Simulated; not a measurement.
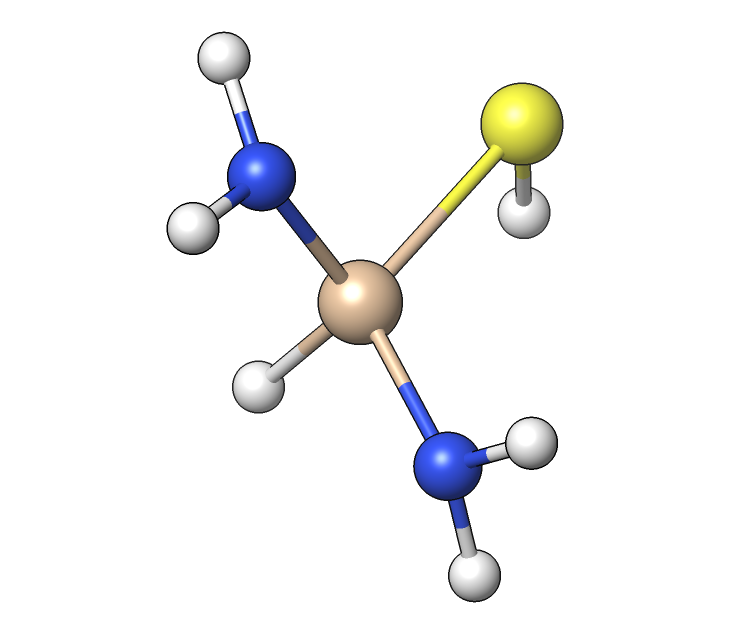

The picture shows a molecular structure as a ball-and-stick model. Colours: silicon light orange, sulfur yellow, hydrogen white, nitrogen blue.

Which formula does it have?

Answer. H6N2SSi, 10 atoms: 6 hydrogen, 2 nitrogen, 1 sulfur and 1 silicon.

How many bonds of each kind are drawn?

Answer. 4 N–H, 2 N–Si, 1 S–Si, 1 S–H, 1 Si–H. Sticks follow a distance rule.

The parts below concern this one geometry. Atoms keep their numbers from picture to picture. Computed geometry: PBE0-D4/def2-TZVP optimisation.

## Shape

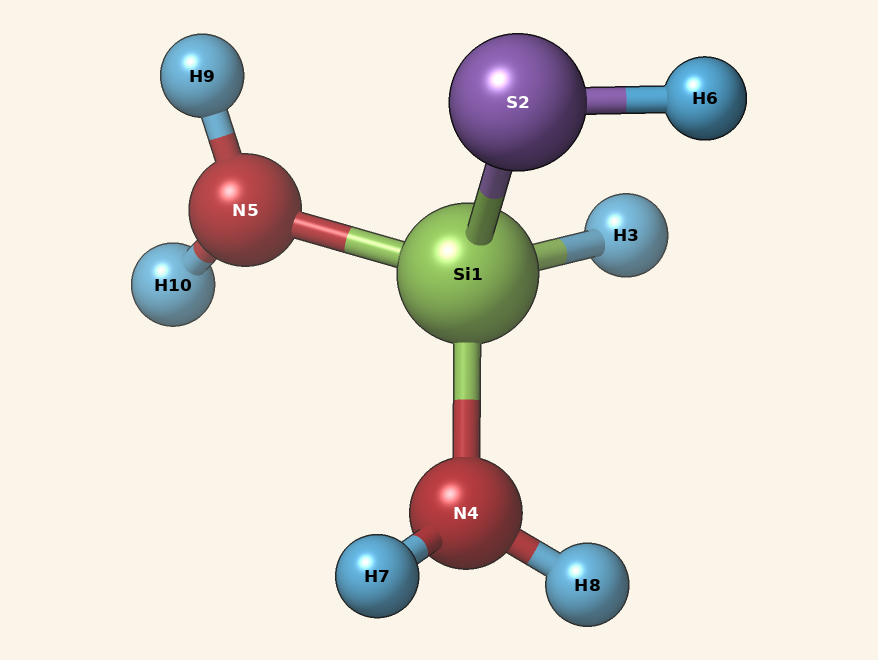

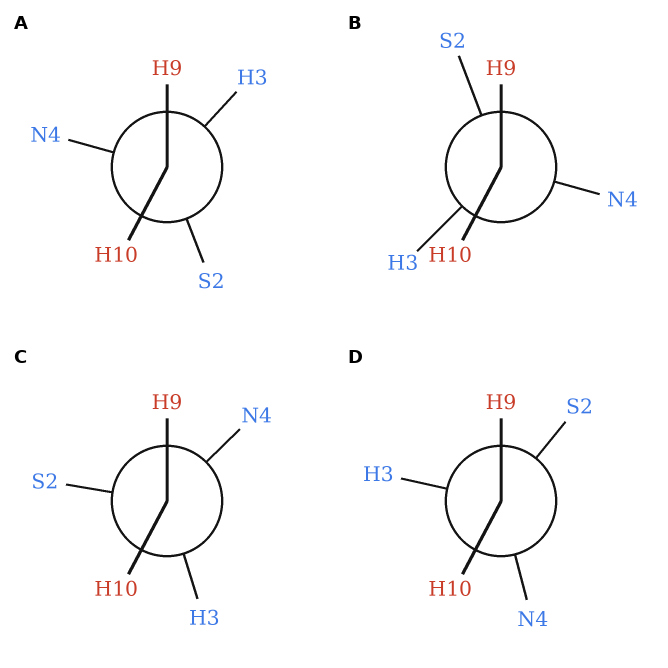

Depth is shown by fading: the farther an atom, the more it takes the colour of the background. Bonds that would overlap in a projection are set slightly apart.

Which Newman projection shows the view along N5–Si1, with N5 in front?

Answer. D. The torsion angle H9–N5–Si1–S2 is 39°, synclinal (gauche).

## Vibrations

Harmonic vibrations computed with RKS PBE0-D4/def2-TZVP at a stationary point of the same level.

List the wavenumbers.

Answer. 24 modes: 167, 199, 242, 280, 298, 367, 398, 443, 494, 708, 746, 805, 822, 888, 900, 958, 1570, 1579, 2192, 2718, 3601, 3616, 3698, 3718 cm⁻¹.

## Electronic properties

Method: RKS PBE-D4/STO-3G.

What is the dispersion correction?

Answer. −21.7 kJ/mol.

## Dipole moment

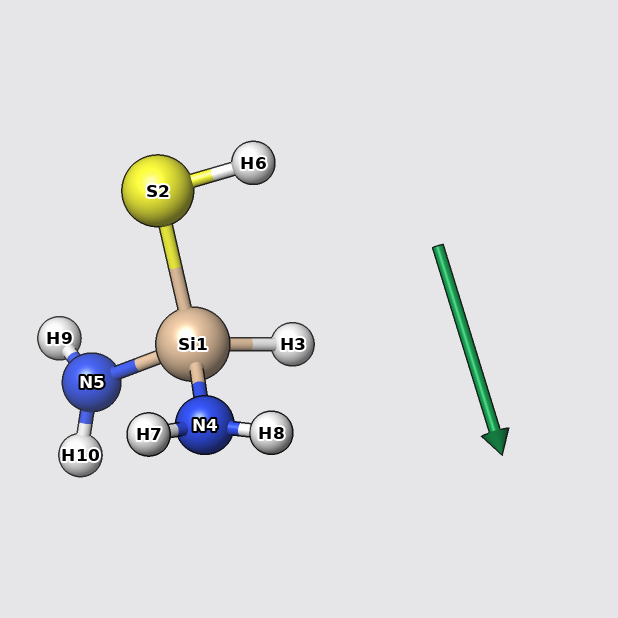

The arrow beside the molecule shows the direction of the dipole moment, from the negative to the positive end (its length means nothing). Level of theory: RKS PBE0-D4/def2-TZVP.

How large is the dipole moment?

Answer. 1.53 D; it points from the side of S2, H6 to the side of H8 (the outermost atoms at the two ends).

Wall time of the runs with 10 atoms in the input: PBE-D4/STO-3G, 0.55 s; PBE0-D4/def2-TZVP, 97 s; PBE0-D4/def2-TZVP vibrational analysis, 2.4 min. They ran on 4 threads of Arm Neoverse N1. Launch command: `dft run in.yaml --threads 4 --pin off --events-out ev --progress --plain --max-ram 9574MiB`. The times give a sense of scale, and aren't a controlled comparison. The hosts were shared, and the program was a development build.
